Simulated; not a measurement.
**Ligand exchange: SiH(CH3)Br2 + CH7FSi2 → SiH(SiH3)Br2 + C2H7FSi**

Species: SiH(CH3)Br2, singlet; CH7FSi2 `F[SiH2]C[SiH3]`, singlet; SiH(SiH3)Br2, singlet; C2H7FSi `CC[SiH2]F`, singlet. The partners trade CH3 for SiH3: Si–CH3 and C–SiH3 bonds give way to Si–SiH3 and C–CH3.

Shapes, held fixed at every level: PBE0-D4/def2-TZVP. Flexible molecules stand in one conformer, not always the lowest. Programs: an electronic-structure code. Electronic energies: no zero-point or thermal term.

```
              level                    kind  ΔE (kJ/mol)  less CCSD(T)/def2-TZVPP core time (sum over the molecules)
      HF/def2-TZVPP            Hartree–Fock        +65.9                     +1.0                                  –
  PBE-D4/def2-TZVPP                     GGA        +51.0                    -13.9                               44 s
B3LYP-D4/def2-TZVPP           global hybrid        +59.5                     -5.4                               93 s
 PBE0-D4/def2-TZVPP           global hybrid        +56.0                     -8.9                               64 s
 wB97X-V/def2-TZVPP  range-separated hybrid        +62.3                     -2.6                            2.5 min
     MP2/def2-TZVPP     perturbation theory        +73.2                     +8.3                                  –
 CCSD(T)/def2-TZVPP   coupled cluster or CI        +64.9                      0.0                             38 min
```

The highest level, CCSD(T)/def2-TZVPP, gives ΔE = +64.9 kJ/mol; the levels span +51.0 to +73.2. The column of differences is taken from that level and isn't an error. No measured value is set beside it here. Relativity is left out for Br unless named. Correlated rows may include outer-core shells of Br, which these sets cover unevenly. Core time is wall time times threads, on shared x86 and Arm servers, and rough.

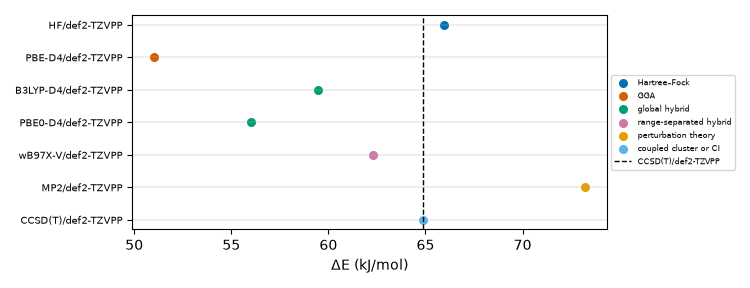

The values of the table, level by level.

Time and hardware: 23 timed runs behind this (inputs of 8 to 11 atoms) took 2 s to 5.3 min of wall time each (median 7 s), on 2 to 4 threads of various AMD EPYC, Arm Neoverse and Intel Xeon processors (where recorded), plus one NVIDIA H100 GPU for 2 of the runs. Of these: PBE-D4/def2-TZVPP single point (4 runs), 2 to 4.1 s each on 2 to 4 threads; PBE0-D4/def2-TZVP vibrational analysis (3 runs), 1.7 to 4.1 min each on 2 to 4 threads, plus one NVIDIA H100 GPU for one of the runs. This isn't a like-for-like benchmark. Some hosts and some GPUs were shared, so the times are rough. The program was a development build.
